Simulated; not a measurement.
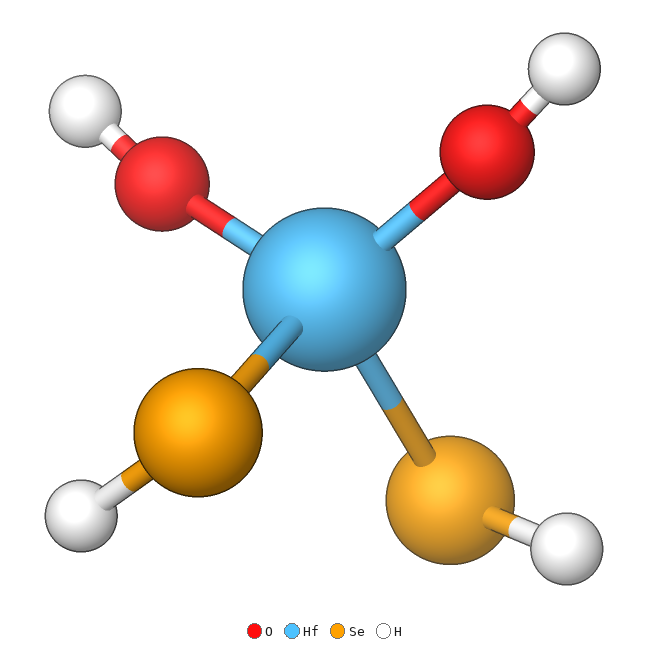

Charge 0, singlet. Computed geometry: PBE0-D4/def2-TZVP optimisation. No frequency run is at hand to confirm it as a minimum. Program: an electronic-structure code.

Tabulate dipole (D), HOMO energy (eV) at these levels: B3LYP-D4/def2-TZVPP; PBE-D4/def2-TZVPP; r2SCAN-D4/def2-TZVPP; ωB97M-V/def2-TZVPP.

```csv
level,dipole (D),HOMO energy (eV)
B3LYP-D4/def2-TZVPP,3.42,−6.45
PBE-D4/def2-TZVPP,3.37,−5.59
r2SCAN-D4/def2-TZVPP,3.45,−5.88
ωB97M-V/def2-TZVPP,3.56,−8.77
```

Run times: 4 timed runs behind this (inputs of 9 atoms) took 6 to 33 s of wall time each, on 2 threads of AMD EPYC 7R13. The hosts were shared, and the program was a development build.
